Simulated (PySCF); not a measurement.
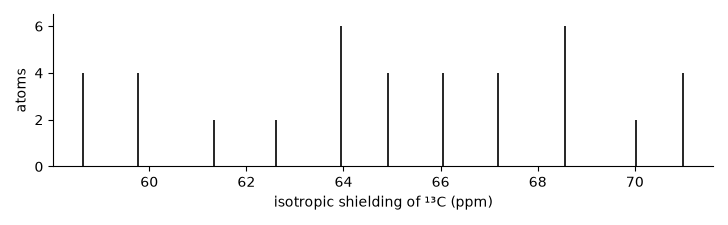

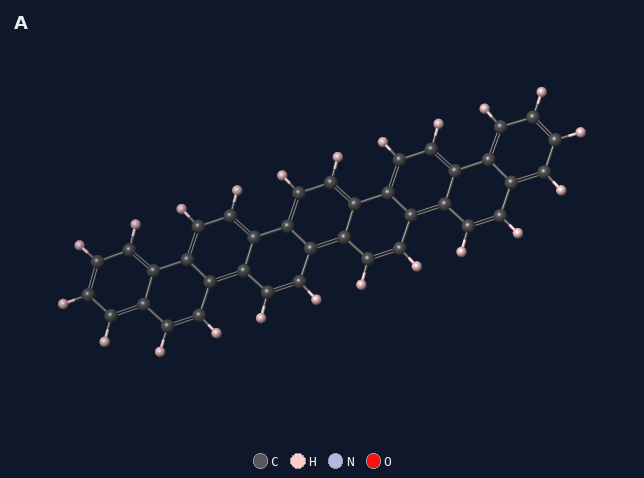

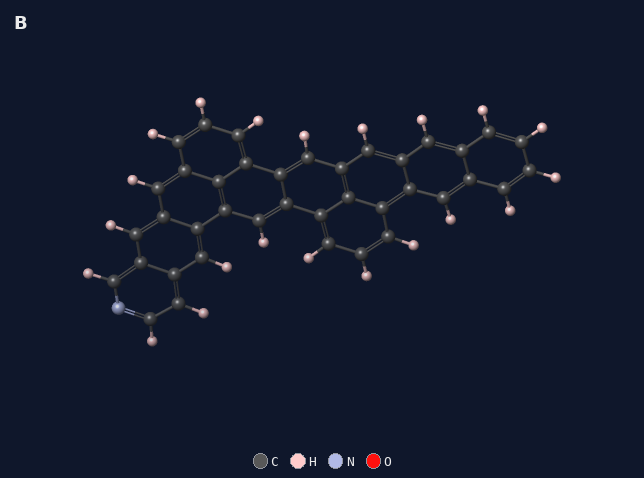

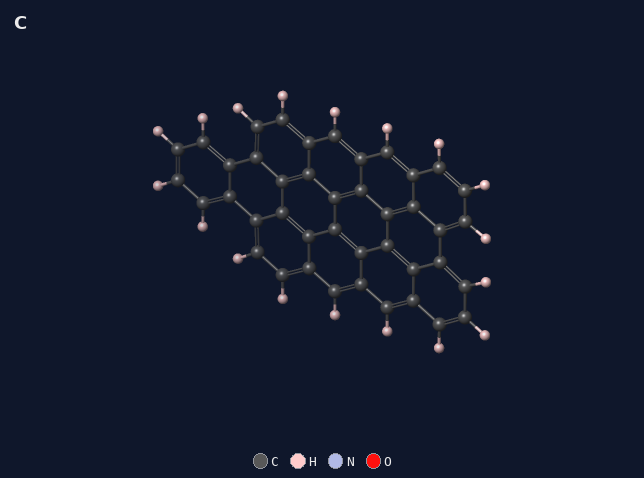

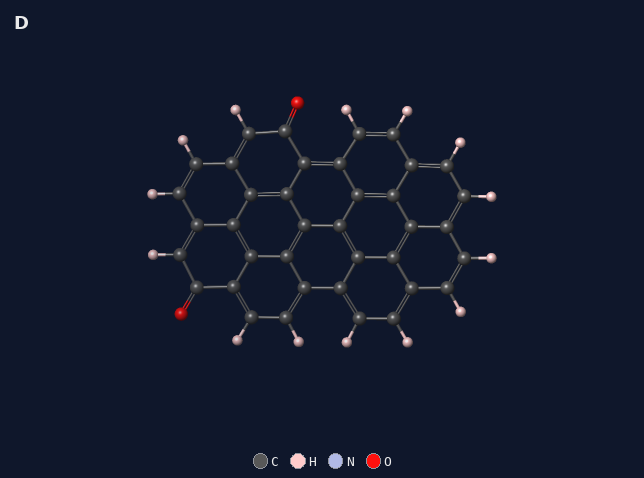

The sticks are computed shieldings of one of the molecules, for one fixed geometry (GFN2-xTB) with near-equal lines merged to their mean. Low shielding means a high chemical shift. Method: GIAO KT3/pcSseg-1 NMR shielding, non-relativistic, gas phase (PySCF 2.14.0).

Question: Which molecule gives this pattern?

Answer: C, `c1ccc2c(c1)c1ccc3cc4cc5cccc6c7cccc8cc9cc%10ccc2c2c%10c%10c9c(c87)c(c56)c4c%10c3c12`. Its 42 C atoms give lines at 58.6 (4 atoms), 59.8 (4 atoms), 61.3 (2 atoms), 62.6 (2 atoms), 63.9 (6 atoms), 64.9 (4 atoms), 66.1 (4 atoms), 67.2 (4 atoms), 68.6 (6 atoms), 70.0 (2 atoms), 71.0 (4 atoms) ppm.

Time and hardware: 4 timed runs behind this (KT3/pcSseg-1 NMR shielding; inputs of 54 to 61 atoms) took 60 s to 4 min of wall time each, on 2 threads of various AMD EPYC and Arm Neoverse processors. The hosts were shared with other jobs.
